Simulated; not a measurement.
# 1T-CaF₂ monolayer from above and from the side

1T-CaF₂ monolayer; a = 3.509 Å in the plane. This is the relaxed structure, by LDA.

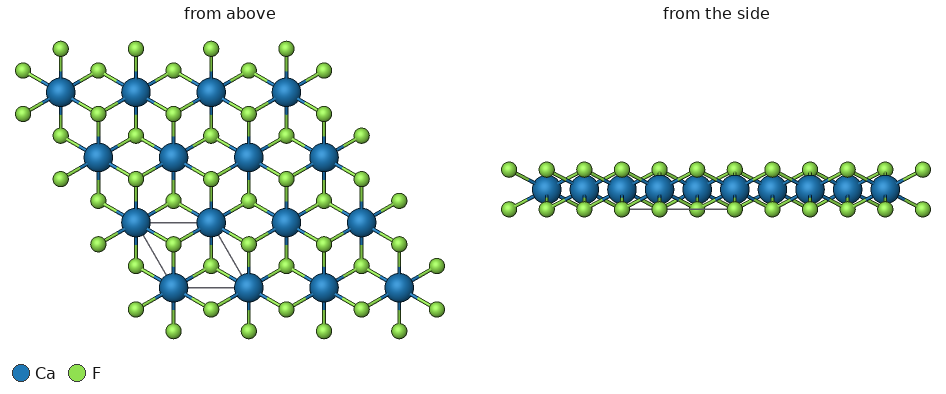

From bottom to top the planes hold F, Ca, F, and the layer measures 1.85 Å from the lowest to the highest nuclei. Around each Ca lie six F, 2.23 Å away.

Cost of the run (cell relaxation, LDA, CaF2, 3 atoms, k-mesh 12×12×1, cutoff 420 eV): 33 s of wall time on 2 threads of Arm Neoverse N1, shared host.
